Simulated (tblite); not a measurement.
C3H14N2SSi2: geometry relaxation

System: C3H14N2SSi2.
Method: GFN2-xTB geometry optimisation, gas phase (tblite 0.8.0).

It belongs to a series of runs on one base structure; here: constitutional isomer.

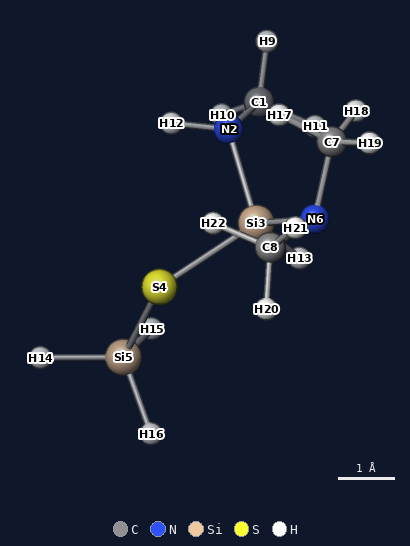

Figure 1. The structure as given in the input (ball-and-stick view, seen at a tilt; atoms are numbered from 1 in the order of the input).

Input
```
{"job": {"kind": "relax", "xc": "GFN2-xTB", "basis": "xTB"}, "charge": 0, "multiplicity": 1}
C      0.399600     2.684600     0.133200
N      0.107600     1.488800    -0.613500
Si     0.109900     0.016200     0.412400
S      1.297000    -1.496200    -0.540100
Si     3.232000    -1.680800     0.384700
N     -1.594000    -0.593000     0.437100
C     -2.495900     0.367100    -0.190200
C     -1.619100    -1.770100    -0.413700
H     -0.126200     3.527000    -0.347600
H      1.475900     2.868200     0.153400
H      0.027500     2.631500     1.184300
H      0.713300     1.368900    -1.441600
H      0.521300     0.264100     1.796000
H      4.199300    -1.959000    -0.715700
H      3.582200    -0.442000     1.112300
H      3.239800    -2.808900     1.330900
H     -2.232500     0.416900    -1.257400
H     -2.409400     1.369600     0.253500
H     -3.519800    -0.041100    -0.101100
H     -1.197100    -2.666000     0.080900
H     -2.672500    -1.962300    -0.713200
H     -1.049200    -1.564300    -1.346300
```

The first line tells a small driver script what to run in tblite; the rest is the geometry in Å.

Launched with:
```bash
OMP_NUM_THREADS=1 python <driver script> task.json out
```

The program's output
```
step      E/eV     max force
  0    -712.08637    2.180
  1    -712.26335    1.117
  2    -712.36096    0.792
  3    -712.40598    0.722
  4    -712.47166    0.572
  5    -712.52353    0.568
  6    -712.60471    0.563
  7    -712.65869    0.781
  8    -712.70915    0.620
  9    -712.74577    0.373
 10    -712.77155    0.396
 11    -712.79501    0.371
 12    -712.81834    0.445
 13    -712.83829    0.352
 14    -712.85014    0.220
 15    -712.85862    0.243
 16    -712.86756    0.322
 17    -712.87667    0.290
 18    -712.88260    0.180
 19    -712.88651    0.158
 20    -712.89090    0.226
 21    -712.89641    0.274
 22    -712.90246    0.233
 23    -712.90844    0.176
 24    -712.91418    0.171
 25    -712.91997    0.278
 26    -712.92591    0.284
 27    -712.93142    0.163
 28    -712.93669    0.132
 29    -712.94227    0.174
 30    -712.94816    0.250
 31    -712.95434    0.231
 32    -712.96055    0.138
 33    -712.96619    0.166
 34    -712.97092    0.195
 35    -712.97561    0.229
 36    -712.97989    0.160
 37    -712.98451    0.134
 38    -712.98758    0.158
 39    -712.99198    0.189
 40    -712.99591    0.182
 41    -713.00024    0.153
 42    -713.00489    0.178
 43    -713.00951    0.183
 44    -713.01518    0.149
 45    -713.01950    0.139
 46    -713.02340    0.151
 47    -713.02730    0.167
 48    -713.03028    0.111
 49    -713.03356    0.100
 50    -713.03599    0.134
 51    -713.04017    0.170
 52    -713.04445    0.136
 53    -713.04833    0.111
 54    -713.05139    0.101
 55    -713.05524    0.148
 56    -713.05842    0.200
 57    -713.06423    0.193
 58    -713.06893    0.147
 59    -713.07408    0.144
 60    -713.07827    0.152
 61    -713.08388    0.142
 62    -713.08762    0.142
 63    -713.09016    0.122
 64    -713.09235    0.144
 65    -713.09486    0.149
 66    -713.09796    0.098
 67    -713.10020    0.107
 68    -713.10166    0.112
 69    -713.10449    0.108
 70    -713.10722    0.120
 71    -713.10983    0.088
 72    -713.11164    0.097
 73    -713.11269    0.152
 74    -713.11455    0.081
 75    -713.11619    0.080
 76    -713.11764    0.083
 77    -713.11903    0.081
 78    -713.12014    0.084
 79    -713.12090    0.064
 80    -713.12145    0.045
 81    -713.12203    0.048
 82    -713.12277    0.057
 83    -713.12360    0.071
 84    -713.12437    0.054
 85    -713.12496    0.048
 86    -713.12538    0.042
 87    -713.12572    0.035
 88    -713.12603    0.038
 89    -713.12637    0.046
 90    -713.12675    0.039
 91    -713.12716    0.038
 92    -713.12754    0.038
 93    -713.12789    0.038
 94    -713.12827    0.046
 95    -713.12870    0.038
 96    -713.12912    0.036
 97    -713.12947    0.034
 98    -713.12975    0.031
 99    -713.13000    0.030
100    -713.13024    0.028
101    -713.13044    0.031
102    -713.13063    0.032
103    -713.13083    0.037
104    -713.13106    0.034
105    -713.13132    0.033
106    -713.13158    0.037
107    -713.13183    0.038
108    -713.13210    0.046
109    -713.13241    0.043
110    -713.13275    0.046
111    -713.13312    0.038
112    -713.13346    0.042
113    -713.13379    0.037
114    -713.13409    0.044
115    -713.13437    0.041
116    -713.13461    0.033
117    -713.13484    0.039
118    -713.13509    0.036
119    -713.13542    0.044
120    -713.13584    0.051
121    -713.13634    0.055
122    -713.13681    0.044
123    -713.13726    0.055
124    -713.13765    0.046
125    -713.13806    0.035
126    -713.13835    0.035
127    -713.13860    0.030
128    -713.13882    0.030
129    -713.13904    0.028
130    -713.13930    0.028
131    -713.13956    0.029
132    -713.13981    0.033
133    -713.14003    0.047
134    -713.14023    0.040
135    -713.14053    0.032
136    -713.14091    0.028
137    -713.14107    0.029
138    -713.14133    0.030
139    -713.14155    0.032
140    -713.14184    0.036
141    -713.14209    0.028
142    -713.14232    0.039
143    -713.14256    0.036
144    -713.14287    0.047
145    -713.14324    0.053
146    -713.14368    0.049
147    -713.14426    0.046
148    -713.14467    0.048
149    -713.14496    0.042
150    -713.14516    0.029
151    -713.14536    0.024
152    -713.14561    0.033
153    -713.14589    0.037
154    -713.14618    0.049
155    -713.14644    0.044
156    -713.14667    0.034
157    -713.14690    0.028
158    -713.14713    0.037
159    -713.14727    0.034
160    -713.14752    0.034
161    -713.14778    0.030
162    -713.14808    0.031
163    -713.14845    0.050
164    -713.14759    0.142
165    -713.14900    0.044
166    -713.14929    0.036
167    -713.14960    0.064
168    -713.14986    0.018
169    -713.14994    0.019
170    -713.15011    0.039
171    -713.15023    0.018
172    -713.15041    0.021
173    -713.15052    0.021
174    -713.15064    0.022
175    -713.15074    0.025
176    -713.15086    0.021
177    -713.15101    0.032
178    -713.15115    0.028
179    -713.15130    0.032
180    -713.15144    0.030
181    -713.15155    0.019
182    -713.15163    0.023
183    -713.15169    0.021
184    -713.15174    0.015
185    -713.15178    0.015
186    -713.15181    0.012
187    -713.15185    0.012
188    -713.15187    0.011
189    -713.15189    0.008
```

Trajectory as extended XYZ (Å, eV, eV/Å), 5 of the 190 frames kept, from step=0 to step=189
```
22
Properties=species:S:1:pos:R:3:forces:R:3 step=0 energy=-712.08637
C     0.3996    2.6846    0.1332   -0.2650   0.7830   0.1730
N     0.1076    1.4888   -0.6135    0.6280  -1.9570   0.7260
Si    0.1099    0.0162    0.4124   -1.2660   0.7840  -0.0950
S     1.2970   -1.4962   -0.5401    0.6070  -0.1270  -0.0300
Si    3.2320   -1.6808    0.3847    0.5060   0.0070   0.0020
N    -1.5940   -0.5930    0.4371    1.5800   0.5180  -0.4120
C    -2.4959    0.3671   -0.1902   -0.2310  -0.0980  -0.0350
C    -1.6191   -1.7701   -0.4137   -0.6030  -0.5750  -0.5310
H    -0.1262    3.5270   -0.3476    0.3220  -0.0890   0.1240
H     1.4759    2.8682    0.1534   -0.0400   0.2960   0.1620
H     0.0275    2.6315    1.1843    0.2600  -0.1490  -0.8810
H     0.7133    1.3689   -1.4416   -0.4620   0.4290   0.5570
H     0.5213    0.2641    1.7960   -0.0100  -0.1290  -0.1990
H     4.1993   -1.9590   -0.7157   -0.4880   0.1750   0.3930
H     3.5822   -0.4420    1.1123   -0.1530  -0.2420  -0.2330
H     3.2398   -2.8089    1.3309   -0.1320   0.2030  -0.1860
H    -2.2325    0.4169   -1.2574   -0.3400   0.3690   0.1040
H    -2.4094    1.3696    0.2535   -0.1250  -0.5460  -0.0820
H    -3.5198   -0.0411   -0.1011    0.3240   0.4320   0.0760
H    -1.1971   -2.6660    0.0809   -0.2590   0.6260  -0.2010
H    -2.6725   -1.9623   -0.7132    0.5770  -0.1800   0.3070
H    -1.0492   -1.5643   -1.3463   -0.4310  -0.5300   0.2630
22
Properties=species:S:1:pos:R:3:forces:R:3 step=47 energy=-713.02730
C     0.5061    2.6681    0.2094   -0.0300   0.0720   0.0140
N     0.8490    1.3899   -0.3476    0.0190  -0.0400   0.0240
Si    0.1887   -0.0924    0.1823    0.0560  -0.0900  -0.1060
S     1.4448   -1.5797   -0.7516   -0.0480   0.0260  -0.0300
Si    3.2088   -1.5023    0.4351    0.0090   0.0230   0.0100
N    -1.4185   -0.5282   -0.2113   -0.0090  -0.1070  -0.0330
C    -2.5033    0.4202   -0.2644    0.0580  -0.0470  -0.0090
C    -1.8024   -1.8889   -0.5273   -0.0550  -0.0290  -0.0510
H    -0.2634    3.1778   -0.3756   -0.0530   0.0850  -0.0380
H     1.3897    3.3061    0.2584    0.0080   0.0600   0.0050
H     0.1259    2.5201    1.2160   -0.0020   0.0070   0.0430
H     1.2640    1.4669   -1.2630   -0.0160  -0.0520  -0.0300
H     0.3948   -0.0996    1.6267    0.0230  -0.0140   0.1650
H     4.2880   -1.8046   -0.4958   -0.0390  -0.0210   0.0830
H     3.3649   -0.1897    1.0498    0.0130   0.0170  -0.0620
H     3.0266   -2.4960    1.4853    0.0880  -0.0570   0.0180
H    -2.8270    0.6027   -1.2954   -0.0410  -0.0410   0.0430
H    -2.1902    1.3639    0.1726    0.0520   0.0160  -0.0160
H    -3.3522    0.0390    0.3118   -0.0370   0.0580  -0.0460
H    -1.0841   -2.5824   -0.0976    0.0040   0.0280  -0.0330
H    -2.7902   -2.1055   -0.1110    0.0500   0.0230   0.0010
H    -1.8305   -2.0660   -1.6083   -0.0500   0.0810   0.0500
22
Properties=species:S:1:pos:R:3:forces:R:3 step=94 energy=-713.12827
C     0.4440    2.6145    0.2480    0.0050  -0.0020   0.0110
N     0.8712    1.3290   -0.2430   -0.0050   0.0050  -0.0240
Si    0.1844   -0.1699    0.2174    0.0060   0.0070   0.0050
S     1.4779   -1.6732   -0.6302    0.0060  -0.0030   0.0350
Si    3.2786   -1.4630    0.4937   -0.0040   0.0180   0.0050
N    -1.3713   -0.5119   -0.4197    0.0090  -0.0290  -0.0030
C    -2.4348    0.4574   -0.3157    0.0150  -0.0150  -0.0030
C    -1.8699   -1.8512   -0.6351   -0.0080  -0.0280  -0.0170
H    -0.3348    3.0685   -0.3751    0.0110   0.0030  -0.0070
H     1.2908    3.3023    0.2907    0.0130   0.0040   0.0010
H     0.0491    2.4865    1.2527   -0.0120   0.0140   0.0130
H     1.2989    1.3930   -1.1554    0.0020  -0.0030   0.0230
H     0.2818   -0.2026    1.6843    0.0090  -0.0120  -0.0370
H     4.3190   -1.9537   -0.3961   -0.0200  -0.0040  -0.0040
H     3.4774   -0.0655    0.8523   -0.0010   0.0070  -0.0220
H     3.1764   -2.2811    1.6978   -0.0200   0.0030  -0.0020
H    -3.0288    0.4605   -1.2338   -0.0040  -0.0160   0.0050
H    -2.0196    1.4485   -0.1655    0.0070  -0.0110   0.0120
H    -3.1019    0.2282    0.5234   -0.0060   0.0120   0.0010
H    -1.0333   -2.5365   -0.7444   -0.0200   0.0410   0.0040
H    -2.4965   -2.1817    0.2019    0.0080   0.0000  -0.0320
H    -2.4688   -1.8788   -1.5500    0.0110   0.0080   0.0360
22
Properties=species:S:1:pos:R:3:forces:R:3 step=142 energy=-713.14232
C     0.4992    2.5812    0.2786   -0.0060  -0.0030   0.0020
N     0.8687    1.2776   -0.2098    0.0070   0.0010  -0.0030
Si    0.1585   -0.2163    0.2226   -0.0080   0.0050   0.0140
S     1.4654   -1.7140   -0.6093   -0.0130   0.0030   0.0160
Si    3.2663   -1.3437    0.4662   -0.0150   0.0100  -0.0090
N    -1.3940   -0.5288   -0.4364   -0.0120   0.0030   0.0120
C    -2.4598    0.4242   -0.2459   -0.0010   0.0060  -0.0060
C    -1.8920   -1.8531   -0.7300    0.0150  -0.0080  -0.0050
H    -0.1277    3.1294   -0.4329   -0.0070  -0.0060   0.0070
H     1.3941    3.1777    0.4769   -0.0240  -0.0010   0.0010
H    -0.0533    2.4639    1.2074    0.0070   0.0040   0.0090
H     1.3856    1.3253   -1.0742    0.0120   0.0100  -0.0170
H     0.2373   -0.2930    1.6878   -0.0070   0.0160   0.0020
H     4.2295   -2.2024   -0.1971    0.0240  -0.0260  -0.0170
H     3.6313    0.0641    0.3752    0.0010   0.0090  -0.0250
H     3.0737   -1.7112    1.8628   -0.0140  -0.0150   0.0280
H    -3.1186    0.4165   -1.1179   -0.0050   0.0180   0.0040
H    -2.0494    1.4223   -0.1247    0.0220  -0.0210   0.0060
H    -3.0618    0.1862    0.6396    0.0070   0.0020  -0.0120
H    -1.0534   -2.5189   -0.9080    0.0090  -0.0090  -0.0120
H    -2.4942   -2.2512    0.0941   -0.0020   0.0150   0.0060
H    -2.5158   -1.8163   -1.6266    0.0100  -0.0150  -0.0020
22
Properties=species:S:1:pos:R:3:forces:R:3 step=189 energy=-713.15189
C     0.4697    2.5533    0.3239    0.0000  -0.0020  -0.0010
N     0.8950    1.2571   -0.1417    0.0010  -0.0010   0.0020
Si    0.1491   -0.2286    0.2701    0.0060  -0.0010   0.0020
S     1.4255   -1.7810   -0.5015    0.0060  -0.0020   0.0030
Si    3.2922   -1.3246    0.4159    0.0010  -0.0010   0.0030
N    -1.3911   -0.5265   -0.4221    0.0040  -0.0010   0.0010
C    -2.4552    0.4278   -0.2307   -0.0020  -0.0050  -0.0020
C    -1.8803   -1.8365   -0.7868   -0.0020   0.0040   0.0010
H    -0.2245    3.0413   -0.3693    0.0010  -0.0020   0.0010
H     1.3340    3.2074    0.4596    0.0000  -0.0030   0.0000
H    -0.0286    2.4333    1.2829    0.0060   0.0030   0.0010
H     1.3967    1.3145   -1.0151    0.0000   0.0030  -0.0010
H     0.1907   -0.2801    1.7374    0.0010   0.0000   0.0050
H     4.1196   -2.4658    0.0619   -0.0050   0.0040  -0.0040
H     3.8237   -0.0805   -0.1288   -0.0030   0.0030  -0.0020
H     3.1041   -1.2072    1.8563   -0.0020   0.0010  -0.0020
H    -3.0613    0.4979   -1.1377    0.0010   0.0040  -0.0050
H    -2.0370    1.4047   -0.0095   -0.0060  -0.0040  -0.0020
H    -3.1124    0.1370    0.5971   -0.0020  -0.0040   0.0000
H    -1.0373   -2.5029   -0.9415   -0.0070  -0.0010  -0.0020
H    -2.5279   -2.2535   -0.0079    0.0010   0.0050   0.0020
H    -2.4549   -1.7678   -1.7139    0.0000  -0.0020  -0.0010
```

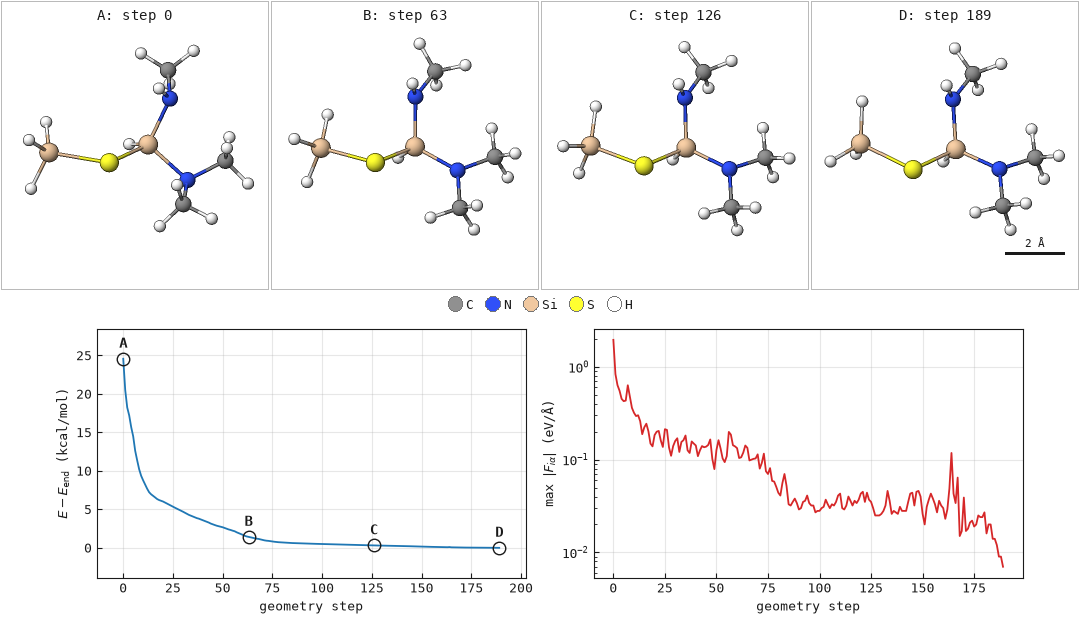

Figure 2. Frames of the relaxation (ball-and-stick view, seen at a tilt) above the curves, on which the letters mark them (steps are counted from 0).

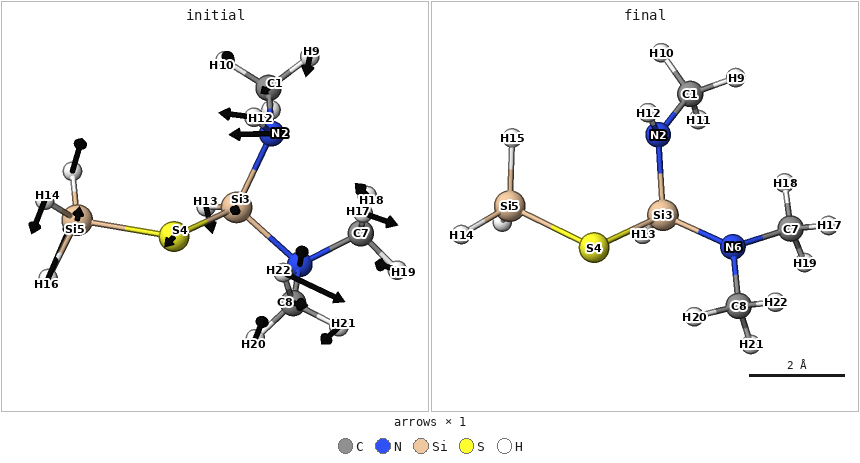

Figure 3. Before (left) and after (right) the relaxation, at one scale (ball-and-stick view, seen at a tilt). The black arrows give the displacements, at true length. The largest move after the best rigid fit is that of H16, 1.67 Å. Largest moves by element: H 1.67 Å, N 0.96 Å, C 0.46 Å, Si 0.33 Å, S 0.32 Å. Among the contacts that change: Si3–N6 1.810 → 1.715 Å, N2–Si3 1.795 → 1.713 Å, Si5–H14 1.491 → 1.453 Å, C1–H11 1.116 → 1.087 Å. Among the angles that change: Si3–N6–C8 106.3° → 124.3°, C1–N2–Si3 112.6° → 125.0°, N2–Si3–N6 106.4° → 116.4°. Over 189 geometry steps the energy falls by 24.6 kcal/mol. Largest force component: 2 eV/Å at the start, 0.007 eV/Å at the end. (Atoms are counted from 1 in the order of the input.)

Results in brief

```tsv
quantity	value
outcome	converged
total energy	−713.1519 eV
hardware	1 CPU thread, shared host
wall time	7.7 s
peak memory	0.18 GiB
```

Hardware: one thread of Intel Xeon at 2.5 GHz. The machine was shared with other jobs.
